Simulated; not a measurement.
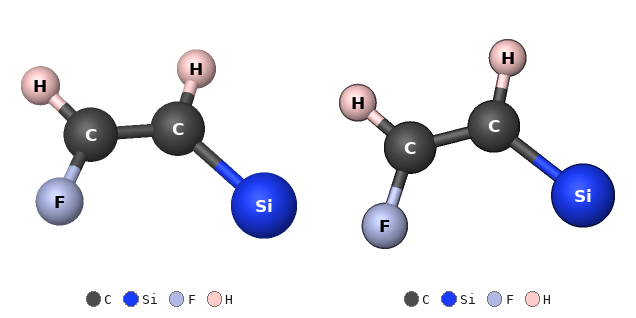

The same structure drawn twice, from different directions.

Charge +1, singlet. The geometry was computed by an optimisation with PBE-D4/def2-SVP. No frequency run is at hand to confirm it as a minimum.

Identify the structure.

It has 6 atoms: 2 carbon, 2 hydrogen, 1 fluorine and 1 silicon (C2H2FSi(+)). The point group is Cs. All atoms lie on one plane. Coordination: 2 C trigonal planar.

Time and hardware: a run of the calculation behind this (6 atoms in its input) took 18 s of wall time on 2 threads of Arm Neoverse V2. The host was shared with other jobs. The program was a development build.
